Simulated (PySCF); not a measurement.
# C5H6O3Si (SMILES O=C1C=C(O[SiH3])C(=O)C1): what the fields show

```json
{"atom": "O", "x (Å)": "-3.3602", "y (Å)": "0.6872", "z (Å)": "0.6042"}
{"atom": "C", "x (Å)": "-2.2095", "y (Å)": "0.4003", "z (Å)": "0.3901"}
{"atom": "C", "x (Å)": "-1.0603", "y (Å)": "1.3020", "z (Å)": "0.3620"}
{"atom": "C", "x (Å)": "0.0755", "y (Å)": "0.6219", "z (Å)": "0.0874"}
{"atom": "O", "x (Å)": "1.3031", "y (Å)": "1.0446", "z (Å)": "-0.0275"}
{"atom": "Si", "x (Å)": "2.6658", "y (Å)": "0.1435", "z (Å)": "-0.3716"}
{"atom": "C", "x (Å)": "-0.2200", "y (Å)": "-0.8257", "z (Å)": "-0.0957"}
{"atom": "O", "x (Å)": "0.6390", "y (Å)": "-1.6338", "z (Å)": "-0.3493"}
{"atom": "C", "x (Å)": "-1.6948", "y (Å)": "-1.0120", "z (Å)": "0.0933"}
{"atom": "H", "x (Å)": "-1.1500", "y (Å)": "2.3583", "z (Å)": "0.5405"}
{"atom": "H", "x (Å)": "2.9351", "y (Å)": "-0.8090", "z (Å)": "0.6963"}
{"atom": "H", "x (Å)": "3.5776", "y (Å)": "1.2829", "z (Å)": "-0.3285"}
{"atom": "H", "x (Å)": "2.5775", "y (Å)": "-0.4318", "z (Å)": "-1.7063"}
{"atom": "H", "x (Å)": "-2.1684", "y (Å)": "-1.4263", "z (Å)": "-0.7985"}
{"atom": "H", "x (Å)": "-1.9148", "y (Å)": "-1.6940", "z (Å)": "0.9167"}
```

Geometry: GFN2-xTB.

Theory: PBE0/pcSseg-1, SCF density, gas phase, non-relativistic (PySCF).

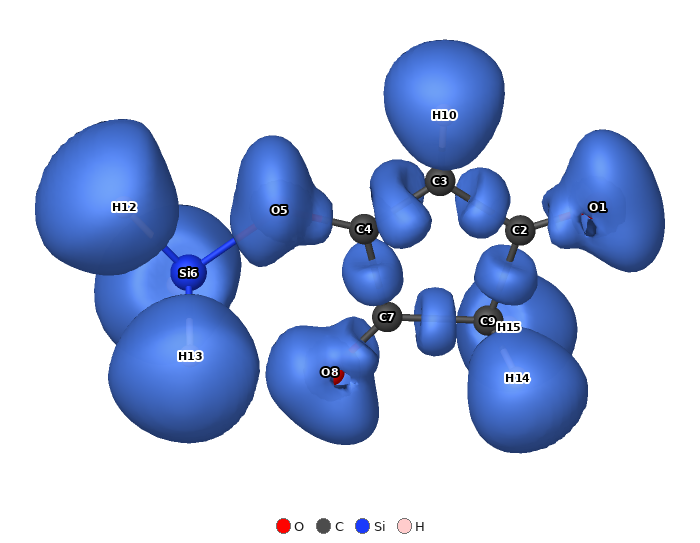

Figure 1. Isosurface of the electron localisation function at 0.75 (blue), seen at a tilt. Only the valence region is drawn (cores and ρ < 0.01 e/Å³ removed).

Question: Describe the localisation domains.

Answer: The surface consists of five regions between bonded C–C atoms (shared pairs), six regions around hydrogen nuclei and three regions on O in which the atom's valence shell and bonds are merged. Along the contacts the grid gives the following. C–O (1.21 Å): the ELF peaks at about 0.85 between the atoms; a multiple bond. C–C (1.35 Å): the ELF peaks at about 0.95 between the atoms, as expected for a covalent bond.

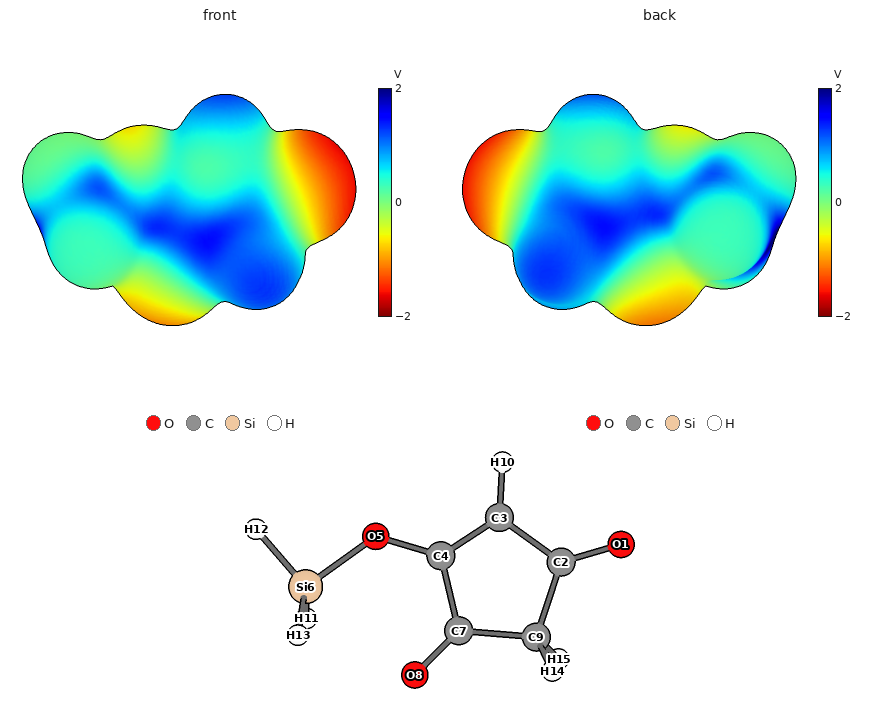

Figure 2. The electrostatic potential painted on the density surface at 0.002 e/bohr³, seen from the front and from behind; the colour scale runs from red (negative) to blue (positive). The bare structure is drawn below in the same view.

Question: Where is the surface potential most negative and most positive?

Answer: The most negative region (about −1.6 V, or −37 kcal/mol for a unit charge) lies over O1, the most positive (about +1.9 V, or +44 kcal/mol for a unit charge) over Si6. O1 is a likely acceptor of a hydrogen bond.

Question: What dipole moment does the calculation give?

Answer: Its dipole moment is 1.92 D.

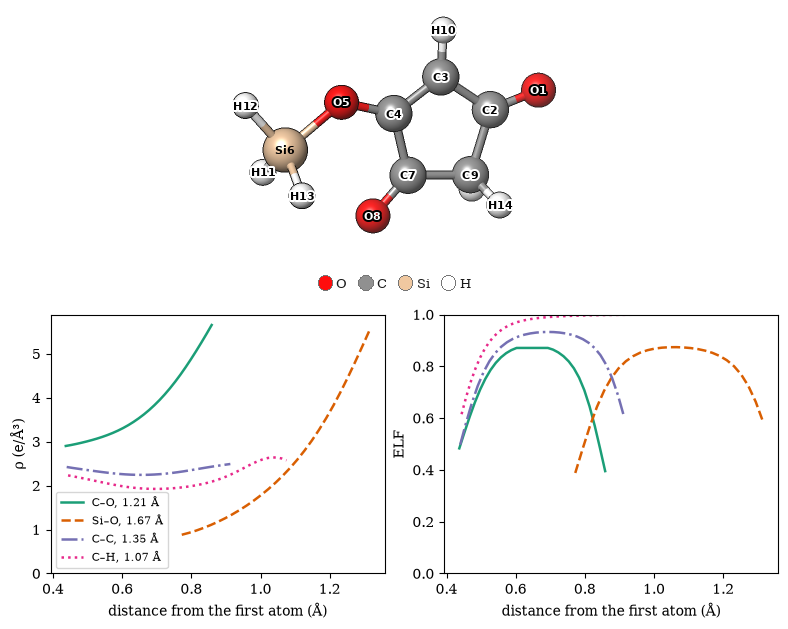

Figure 3. Total electron density and ELF along straight lines between neighbouring atoms. The curves leave out the atomic cores. The structure is drawn too.

Question: Compare the contacts.

Answer: C–O (1.21 Å): the density is about 3.3 e/Å³ at the midpoint; the ELF peaks at about 0.85 between the atoms; a multiple bond.
Si–O (1.67 Å): ρ is about 1 e/Å³ halfway; the ELF peaks at about 0.85 between the atoms: a shared but strongly polarised pair.
C–C (1.35 Å): the density is about 2.2 e/Å³ at the midpoint; the ELF peaks at about 0.95 between the atoms, as expected for a covalent bond.
C–H (1.07 Å): ρ is about 2.1 e/Å³ halfway; the ELF climbs to about 1 towards the hydrogen, as it does in any bond to H; a covalent bond by its length.

Time and hardware: the PBE0/pcSseg-1 NMR shielding run behind this (15 atoms in its input) took 38 s of wall time on one thread of Arm Neoverse V1, with a peak memory of 0.88 GiB. The host was shared with other jobs.
